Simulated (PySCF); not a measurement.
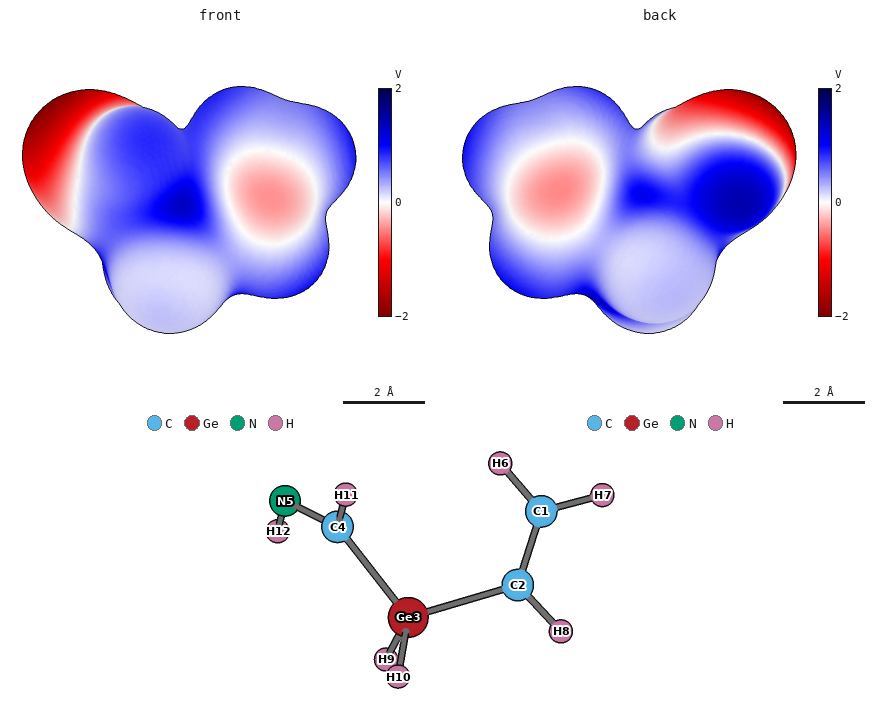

The picture shows: C₃H₇GeN (SMILES [H]/N=[CH]\[GeH2][CH]=C). The molecular electrostatic potential painted on the density surface at 0.002 e/bohr³, seen from the front and from behind; the colour scale runs from red (negative) to blue (positive). The bare structure is drawn below in the same view.

Geometry: GFN2-xTB.

Method: wB97X-D/def2-SVPD, SCF density, gas phase in PySCF.

```xyz
12

C    -1.9338    0.2713    0.7651
C    -1.3684   -0.7667    0.1705
Ge    0.4805   -0.7962   -0.4585
C     1.3484    0.9766   -0.2535
N     2.3409    1.2909    0.4426
H    -1.3924    1.1894    0.9382
H    -2.9575    0.2574    1.1087
H    -1.9463   -1.6695    0.0159
H     1.2761   -1.8418    0.2911
H     0.4981   -1.2269   -1.9045
H     0.8949    1.7948   -0.8134
H     2.7606    0.5202    0.9660
```

**Describe the electrostatic potential map.**

The most negative region (about −1.8 V, or −42 kcal/mol for a unit charge) lies over N5, the most positive (about +1.4 V, or +32 kcal/mol for a unit charge) over H12. N5 is a likely acceptor of a hydrogen bond.

**What dipole moment does the calculation give?**

Its dipole moment is 2.01 D.

Timing: the TDDFT wB97X-D/def2-SVPD run behind this (12 atoms in its input) took 51 s of wall time on one thread of Intel Xeon at 2.7 GHz, with a peak memory of 0.72 GiB. The host was shared with other jobs, which can slow a run.
